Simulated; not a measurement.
## C$_{2}$H$_{8}$Si: nudged elastic band

The run: nudged elastic band of C$_{2}$H$_{8}$Si. Method and program: RKS PBE/def2-SVP.

It belongs to a series of runs on one base structure; here: band between the two ends. Figures and captions count atoms from 1; the log counts them from 0 in places.

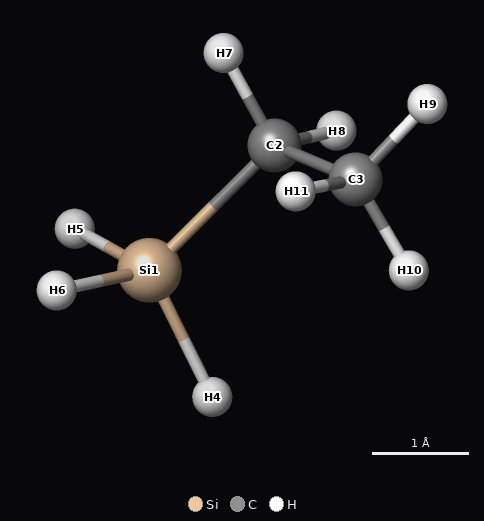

Fig. 1: The starting structure (ball-and-stick view, seen at a tilt; atoms are numbered from 1 in the order of the input). Bond lengths as drawn: C–C 1.54 Å, C–H 1.11 Å, C–Si 1.90 Å and H–Si 1.51 Å.

The input:
```yaml
crystal:
  periodic: [false, false, false]
  atoms:
    - { symbol: Si, position_ang: [-0.978171, 1.088733, 0.283712] }
    - { symbol: C, position_ang: [0.648339, 0.221722, -0.179963] }
    - { symbol: C, position_ang: [0.5772, -1.311701, -0.172326] }
    - { symbol: H, position_ang: [-2.073949, 0.711939, -0.68048] }
    - { symbol: H, position_ang: [-0.812163, 2.585678, 0.250246] }
    - { symbol: H, position_ang: [-1.418292, 0.691555, 1.669706] }
    - { symbol: H, position_ang: [1.431842, 0.581879, 0.52249] }
    - { symbol: H, position_ang: [0.952232, 0.596459, -1.182166] }
    - { symbol: H, position_ang: [1.548004, -1.768875, -0.455673] }
    - { symbol: H, position_ang: [-0.184009, -1.691037, -0.885396] }
    - { symbol: H, position_ang: [0.309068, -1.706353, 0.82975] }
basis:
  gaussian: { orbitals: def2-SVP }
hamiltonian:
  xc: pbe
neb:
  order_check: false
  images: 5
  f_tol: 0.05
  max_iterations: 60
  final_atoms:
    - { symbol: Si, position_ang: [-1.79023236, 1.48376808, 0.52600807] }
    - { symbol: C, position_ang: [0.46192665, 0.13210242, -0.50409174] }
    - { symbol: C, position_ang: [0.52129718, -1.36042429, -0.22181319] }
    - { symbol: H, position_ang: [-0.63815137, 0.45804076, -0.615094] }
    - { symbol: H, position_ang: [-0.76099811, 2.62623371, 0.68313975] }
    - { symbol: H, position_ang: [-1.27016312, 0.76584923, 1.79266774] }
    - { symbol: H, position_ang: [0.96130597, 0.74306258, 0.26916658] }
    - { symbol: H, position_ang: [0.87677319, 0.41390709, -1.49336194] }
    - { symbol: H, position_ang: [1.57496356, -1.70799215, -0.20883068] }
    - { symbol: H, position_ang: [-0.01448066, -1.95044816, -0.99185022] }
    - { symbol: H, position_ang: [0.07786007, -1.60410027, 0.76395963] }
  initial_path:
    images:
      - { positions_ang: [[-0.978171, 1.088733, 0.283712], [0.648339, 0.221722, -0.179963], [0.5772, -1.311701, -0.172326], [-2.073949, 0.711939, -0.68048], [-0.812163, 2.585678, 0.250246], [-1.418292, 0.691555, 1.669706], [1.431842, 0.581879, 0.52249], [0.952232, 0.596459, -1.182166], [1.548004, -1.768875, -0.455673], [-0.184009, -1.691037, -0.885396], [0.309068, -1.706353, 0.82975]] }
      - { positions_ang: [[-1.10939194, 1.08888938, 0.36165848], [0.56510209, 0.23933945, -0.28063517], [0.51946652, -1.27257676, -0.15070322], [-1.63646108, 0.67272588, -0.84562085], [-0.78775856, 2.52033747, 0.42270894], [-1.29744802, 0.55465394, 1.67628761], [1.25717123, 0.68897027, 0.42476792], [0.96853647, 0.52991759, -1.25318781], [1.47846722, -1.73564006, -0.4388637], [-0.25886202, -1.70206219, -0.7907057], [0.30127908, -1.58455598, 0.87419349]] }
      - { positions_ang: [[-1.24061288, 1.08904577, 0.43960496], [0.48186518, 0.2569569, -0.38130733], [0.46173305, -1.23345252, -0.12908043], [-1.19897315, 0.63351277, -1.01076171], [-0.76335412, 2.45499695, 0.59517189], [-1.17660403, 0.41775288, 1.68286923], [1.08250046, 0.79606154, 0.32704584], [0.98484095, 0.46337618, -1.32420963], [1.40893043, -1.70240513, -0.42205439], [-0.33371505, -1.71308737, -0.69601539], [0.29349017, -1.46275897, 0.91863697]] }
      - { positions_ang: [[-1.37183383, 1.08920215, 0.51755144], [0.39862827, 0.27457436, -0.4819795], [0.40399957, -1.19432828, -0.10745765], [-0.76148523, 0.59429965, -1.17590256], [-0.73894968, 2.38965642, 0.76763483], [-1.05576005, 0.28085182, 1.68945084], [0.90782969, 0.90315281, 0.22932376], [1.00114542, 0.39683477, -1.39523144], [1.33939365, -1.66917019, -0.40524509], [-0.40856807, -1.72411256, -0.60132509], [0.28570125, -1.34096195, 0.96308046]] }
      - { positions_ang: [[-1.5113, 1.22072413, 0.52037032], [0.41972773, 0.22708371, -0.48935025], [0.44309878, -1.24969362, -0.14557617], [-0.72037394, 0.54888002, -0.98896637], [-0.74629915, 2.46851552, 0.73946981], [-1.12722774, 0.44251762, 1.72385647], [0.92565511, 0.8497894, 0.2426047], [0.95968801, 0.40252554, -1.42794161], [1.41791695, -1.68211084, -0.33977362], [-0.2772056, -1.79955776, -0.73150013], [0.21642086, -1.42867472, 0.89670685]] }
      - { positions_ang: [[-1.65076618, 1.35224611, 0.52318919], [0.44082719, 0.17959307, -0.496721], [0.48219798, -1.30505895, -0.18369468], [-0.67926265, 0.50346039, -0.80203018], [-0.75364863, 2.54737461, 0.71130478], [-1.19869543, 0.60418343, 1.75826211], [0.94348054, 0.79642599, 0.25588564], [0.9182306, 0.40821632, -1.46065177], [1.49644026, -1.69505149, -0.27430215], [-0.14584313, -1.87500296, -0.86167518], [0.14714046, -1.5163875, 0.83033324]] }
      - { positions_ang: [[-1.79023236, 1.48376808, 0.52600807], [0.46192665, 0.13210242, -0.50409174], [0.52129718, -1.36042429, -0.22181319], [-0.63815137, 0.45804076, -0.615094], [-0.76099811, 2.62623371, 0.68313975], [-1.27016312, 0.76584923, 1.79266774], [0.96130597, 0.74306258, 0.26916658], [0.87677319, 0.41390709, -1.49336194], [1.57496356, -1.70799215, -0.20883068], [-0.01448066, -1.95044816, -0.99185022], [0.07786007, -1.60410027, 0.76395963]] }
```

Command:
```bash
dft run input.yaml --threads 2 --pin off --max-ram 3072MiB --backend cpu --events-out ev --progress --plain --runs-dir out
```

What the program printed:
```
Engine: dft, aarch64-unknown-linux-gnu
Functional definition: PBE
  parameter kappa = 0.804
  parameter beta = 0.06672455060314922
  exchange = pbe_x(kappa = kappa, mu = beta*pi^2/3)
  correlation = pbe_c(beta = beta)
976 factors; their error is unknown
mean field evaluation 1: about -10061.9246 eV, gradient 5.7e1 eV
mean field evaluation 2: about -10046.6971 eV, gradient 9.1e1 eV
mean field evaluation 4: about -10070.5011 eV, gradient 3.1e0 eV
mean field evaluation 8: about -10070.4700 eV, gradient 5.4e-2 eV
mean field -10070.47003993 eV, -370.0829479577 hartree, gradient 5.8e-5 eV, S^2 0.000000; 0 other end points of the search recorded, 0 dependent functions left out
the calculation of the forces begins
reference -10070.47007430 eV, -370.0829492209 hartree; 17, 17 occupied and 69, 69 virtual orbitals, 976 factors
976 factors; their error is unknown
mean field evaluation 16: about -10059.9012 eV, gradient 5.6e1 eV
mean field evaluation 32: about -10068.4340 eV, gradient 3.0e-5 eV
mean field -10068.43403483 eV, -370.0081261504 hartree, gradient 3.0e-5 eV, S^2 0.000000; 0 other end points of the search recorded, 0 dependent functions left out
[... from here on the field's lines of each further geometry are left out, up to the last ...]
NEB iter   1: max|band force component| = 2.808e0 eV/Å  barrier→ = 3.3589 eV  barrier← = 1.3229 eV  Δτ_max = 0.2000 Å  (184 SCF iters)
NEB iter   2: max|band force component| = 1.597e0 eV/Å  barrier→ = 2.9289 eV  barrier← = 0.8929 eV  Δτ_max = 0.2000 Å  (146 SCF iters)
NEB iter   3: max|band force component| = 3.875e0 eV/Å  barrier→ = 2.9927 eV  barrier← = 0.9567 eV  Δτ_max = 0.0970 Å  (150 SCF iters)
NEB iter   4: max|band force component| = 7.272e-1 eV/Å  barrier→ = 2.5654 eV  barrier← = 0.5294 eV  Δτ_max = 0.1259 Å  (137 SCF iters)
NEB iter   5: max|band force component| = 1.364e0 eV/Å  barrier→ = 2.4360 eV  barrier← = 0.4000 eV  CI = image 3  Δτ_max = 0.1871 Å  (138 SCF iters)
NEB iter   6: max|band force component| = 2.817e-1 eV/Å  barrier→ = 2.7009 eV  barrier← = 0.6649 eV  CI = image 3  Δτ_max = 0.0675 Å  (142 SCF iters)
NEB iter   7: max|band force component| = 1.301e-1 eV/Å  barrier→ = 2.6894 eV  barrier← = 0.6534 eV  CI = image 3  Δτ_max = 0.0772 Å  (140 SCF iters)
NEB iter   8: max|band force component| = 9.071e-2 eV/Å  barrier→ = 2.6840 eV  barrier← = 0.6480 eV  CI = image 3  Δτ_max = 0.0647 Å  (139 SCF iters)
NEB iter   9: max|band force component| = 8.392e-2 eV/Å  barrier→ = 2.6817 eV  barrier← = 0.6457 eV  CI = image 3  Δτ_max = 0.0395 Å  (139 SCF iters)
NEB iter  10: max|band force component| = 5.050e-2 eV/Å  barrier→ = 2.6807 eV  barrier← = 0.6447 eV  CI = image 3  Δτ_max = 0.0418 Å  (141 SCF iters)
NEB iter  11: max|band force component| = 3.097e-2 eV/Å  barrier→ = 2.6799 eV  barrier← = 0.6439 eV  CI = image 3  Δτ_max = 0.0542 Å  (241 SCF iters)
NEB iter  12: max|band force component| = 2.258e-1 eV/Å  barrier→ = 2.6791 eV  barrier← = 0.6431 eV  CI = image 3  Δτ_max = 0.1088 Å  (28 SCF iters)
NEB iter  13: max|band force component| = 1.672e-1 eV/Å  barrier→ = 2.6795 eV  barrier← = 0.6435 eV  CI = image 3  Δτ_max = 0.1483 Å  (137 SCF iters)
NEB iter  14: max|band force component| = 2.152e-1 eV/Å  barrier→ = 2.6788 eV  barrier← = 0.6428 eV  CI = image 3  Δτ_max = 0.0750 Å  (136 SCF iters)
NEB iter  15: max|band force component| = 7.583e-2 eV/Å  barrier→ = 2.6784 eV  barrier← = 0.6424 eV  CI = image 3  Δτ_max = 0.0113 Å  (136 SCF iters)
the calculation of the forces begins
reference -10068.41693848 eV, -370.0074978712 hartree; 17, 17 occupied and 69, 69 virtual orbitals, 976 factors
976 factors; their error is unknown
mean field -10067.79160493 eV, -369.9845172868 hartree, gradient 1.7e-5 eV, S^2 0.000000; 1 other end points of the search recorded, 0 dependent functions left out
the calculation of the forces begins
reference -10067.79163916 eV, -369.9845185448 hartree; 17, 17 occupied and 69, 69 virtual orbitals, 976 factors
NEB iter  16: max|band force component| = 2.333e-2 eV/Å  barrier→ = 2.6784 eV  barrier← = 0.6424 eV  CI = image 3  Δτ_max = 0.0000 Å  (251 SCF iters)
```

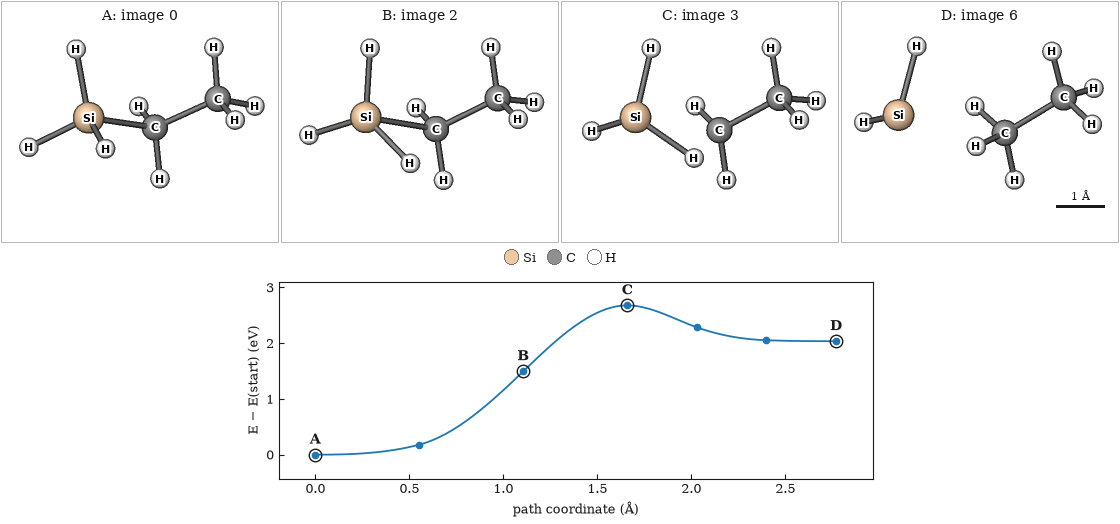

Fig. 2: Images of the last band (counted from 0; ball-and-stick, seen at a tilt) above the energy along the path; the line is a cubic interpolation that uses the forces. The highest image is number 3, 2.678 eV above the start and 0.642 eV above the end (the climbing image); the end lies 2.036 eV above the start. The path is 2.77 Å long. The band converged in 16 iterations.

```
Total energy: -10067.79163916 eV, -369.9845185448 hartree
Atom 0 at    -1.460497     1.256482     0.416023 Å, force    -0.000368    -0.000059     0.000740 eV/Å
Atom 1 at     0.482765     0.230158    -0.347004 Å, force     0.003887     0.002901    -0.002860 eV/Å
Atom 2 at     0.493640    -1.273984    -0.152488 Å, force     0.002414     0.002947     0.002686 eV/Å
Atom 3 at    -1.011286     0.470249    -0.805051 Å, force    -0.000180     0.000728    -0.000116 eV/Å
Atom 4 at    -0.684825     2.548302     0.518331 Å, force    -0.000189     0.000826    -0.000279 eV/Å
Atom 5 at    -1.220161     0.487300     1.691400 Å, force    -0.000206    -0.000626    -0.000076 eV/Å
Atom 6 at     1.132034     0.774726     0.360352 Å, force    -0.001653    -0.002165     0.002090 eV/Å
Atom 7 at     0.756720     0.543957    -1.374404 Å, force    -0.002423    -0.001389    -0.001152 eV/Å
Atom 8 at     1.486062    -1.697391    -0.420552 Å, force    -0.000578    -0.001707     0.000004 eV/Å
Atom 9 at    -0.259640    -1.787369    -0.786368 Å, force    -0.000339    -0.000546    -0.000503 eV/Å
Atom 10 at     0.285287    -1.552432     0.899660 Å, force    -0.000364    -0.000911    -0.000534 eV/Å
Dipole moment:     0.310020    -0.155416    -0.065856 e Å
this run last wrote the band of iteration 16 to [file]; this run last wrote the band within `neb.f_tol` of iteration 11 to [file]
```

The last band as extended XYZ (Å, eV, eV/Å):
```
11
Properties=species:S:1:pos:R:3:forces:R:3 image=0 energy=-10070.47004
Si   -0.9782    1.0887    0.2837    0.0087   0.0086  -0.0046
C     0.6483    0.2217   -0.1800   -0.0038   0.0094   0.0077
C     0.5772   -1.3117   -0.1723    0.0018  -0.0066  -0.0068
H    -2.0739    0.7119   -0.6805   -0.0028  -0.0049   0.0026
H    -0.8122    2.5857    0.2502    0.0020   0.0027   0.0000
H    -1.4183    0.6916    1.6697   -0.0009  -0.0056  -0.0012
H     1.4318    0.5819    0.5225   -0.0019  -0.0014   0.0037
H     0.9522    0.5965   -1.1822   -0.0053  -0.0055  -0.0015
H     1.5480   -1.7689   -0.4557    0.0025  -0.0020   0.0008
H    -0.1840   -1.6910   -0.8854   -0.0010   0.0001  -0.0050
H     0.3091   -1.7064    0.8297    0.0005   0.0052   0.0043
11
Properties=species:S:1:pos:R:3:forces:R:3 image=1 energy=-10070.29009
Si   -0.9674    1.0856    0.3085    0.3212  -0.1418  -0.1152
C     0.6347    0.2564   -0.2158    0.2080  -0.0155   0.0806
C     0.5323   -1.2722   -0.1293    0.0856  -0.0100   0.0259
H    -1.7605    0.6490   -0.8787   -0.8218   0.2520   0.0909
H    -0.8067    2.5773    0.4518   -0.1714  -0.0179  -0.1071
H    -1.4183    0.5102    1.6285   -0.1959   0.0470  -0.1122
H     1.4519    0.6605    0.4081    0.3372  -0.1253   0.0250
H     0.8223    0.5784   -1.2647    0.1142   0.0265   0.0911
H     1.4853   -1.7579   -0.4180    0.0384  -0.0818  -0.0023
H    -0.2588   -1.6874   -0.7924    0.0309   0.1148   0.0117
H     0.2853   -1.5997    0.9019    0.0537  -0.0480   0.0116
11
Properties=species:S:1:pos:R:3:forces:R:3 image=2 energy=-10068.97401
Si   -1.1381    1.1499    0.3616    2.0404  -0.7290  -0.2714
C     0.5324    0.2678   -0.2564    0.2862   0.2319   0.5214
C     0.4983   -1.2614   -0.1396    0.0729   0.1114   0.0957
H    -1.3494    0.5124   -0.9287   -2.2515   0.1883  -0.7235
H    -0.7402    2.5823    0.5000   -0.4242   0.2075  -0.1660
H    -1.3272    0.4798    1.6807   -0.5592  -0.0320   0.0183
H     1.2763    0.7316    0.3988    0.9139  -0.2066   0.1189
H     0.7629    0.5675   -1.3094   -0.1096   0.1283   0.3259
H     1.4786   -1.7083   -0.4100   -0.0062  -0.0206   0.0099
H    -0.2604   -1.7481   -0.7962    0.0072   0.2058   0.0339
H     0.2667   -1.5735    0.8990    0.0300  -0.0849   0.0367
11
Properties=species:S:1:pos:R:3:forces:R:3 image=3 energy=-10067.79161
Si   -1.4605    1.2565    0.4160   -0.0004  -0.0001   0.0007
C     0.4828    0.2302   -0.3470    0.0039   0.0029  -0.0029
C     0.4936   -1.2740   -0.1525    0.0024   0.0029   0.0027
H    -1.0113    0.4702   -0.8051   -0.0002   0.0007  -0.0001
H    -0.6848    2.5483    0.5183   -0.0002   0.0008  -0.0003
H    -1.2202    0.4873    1.6914   -0.0002  -0.0006  -0.0001
H     1.1320    0.7747    0.3604   -0.0017  -0.0022   0.0021
H     0.7567    0.5440   -1.3744   -0.0024  -0.0014  -0.0012
H     1.4861   -1.6974   -0.4206   -0.0006  -0.0017   0.0000
H    -0.2596   -1.7874   -0.7864   -0.0003  -0.0005  -0.0005
H     0.2853   -1.5524    0.8997   -0.0004  -0.0009  -0.0005
11
Properties=species:S:1:pos:R:3:forces:R:3 image=4 energy=-10068.18530
Si   -1.6195    1.3192    0.4381   -0.5848   0.2369   0.1204
C     0.4374    0.2067   -0.4169   -0.1585  -0.1056  -0.2798
C     0.4904   -1.2903   -0.1676   -0.0179  -0.0617  -0.0663
H    -0.7573    0.4573   -0.7108    0.9308  -0.0440   0.3791
H    -0.6810    2.5289    0.5598    0.0263  -0.0717   0.1676
H    -1.2043    0.5288    1.6873    0.1134   0.1618   0.0262
H     1.0082    0.7871    0.3374   -0.4642   0.0563  -0.1194
H     0.8109    0.5193   -1.4098    0.1437  -0.1015  -0.1613
H     1.4937   -1.6966   -0.4100    0.0173   0.0056  -0.0022
H    -0.2495   -1.8205   -0.7978    0.0157  -0.1275  -0.0259
H     0.2712   -1.5399    0.8902   -0.0218   0.0515  -0.0383
11
Properties=species:S:1:pos:R:3:forces:R:3 image=5 energy=-10068.41690
Si   -1.7598    1.4181    0.4876   -0.0625   0.0300   0.0163
C     0.4667    0.1638   -0.4879    0.0247  -0.0095  -0.0241
C     0.5046   -1.3276   -0.1965    0.0054  -0.0173  -0.0139
H    -0.6325    0.4839   -0.6599    0.0254   0.0083   0.0244
H    -0.7381    2.5611    0.6748   -0.0218   0.0050   0.0579
H    -1.2515    0.6387    1.7210   -0.0009   0.0587   0.0202
H     0.9481    0.7793    0.2926   -0.0170  -0.0046  -0.0299
H     0.9009    0.4442   -1.4685    0.0215  -0.0315  -0.0344
H     1.5283   -1.7256   -0.3501    0.0150  -0.0109   0.0205
H    -0.1774   -1.8923   -0.8628    0.0281  -0.0323  -0.0218
H     0.2108   -1.5438    0.8497   -0.0177   0.0039  -0.0153
11
Properties=species:S:1:pos:R:3:forces:R:3 image=6 energy=-10068.43404
Si   -1.7902    1.4838    0.5260    0.0019  -0.0008   0.0029
C     0.4619    0.1321   -0.5041    0.0093   0.0296  -0.0040
C     0.5213   -1.3604   -0.2218   -0.0062  -0.0157   0.0114
H    -0.6382    0.4580   -0.6151   -0.0016  -0.0098  -0.0069
H    -0.7610    2.6262    0.6831   -0.0028  -0.0004  -0.0002
H    -1.2702    0.7658    1.7927    0.0011   0.0033  -0.0026
H     0.9613    0.7431    0.2692    0.0010  -0.0031   0.0002
H     0.8768    0.4139   -1.4934   -0.0020   0.0036   0.0031
H     1.5750   -1.7080   -0.2088    0.0026  -0.0007  -0.0007
H    -0.0145   -1.9504   -0.9919   -0.0055  -0.0013  -0.0029
H     0.0779   -1.6041    0.7640    0.0023  -0.0046  -0.0003
```

Summary:

```tsv
quantity	value
outcome	converged
highest image above the start	2.678 eV
highest image above the end	0.642 eV
hardware	2 threads of Arm Neoverse V1, 24 GiB of memory available, shared host
wall time	1.7 min (CPU time 3.2 min)
peak memory	0.12 GiB
```

Remarks:

Whether the highest image is a saddle point, and of what order, was not checked.
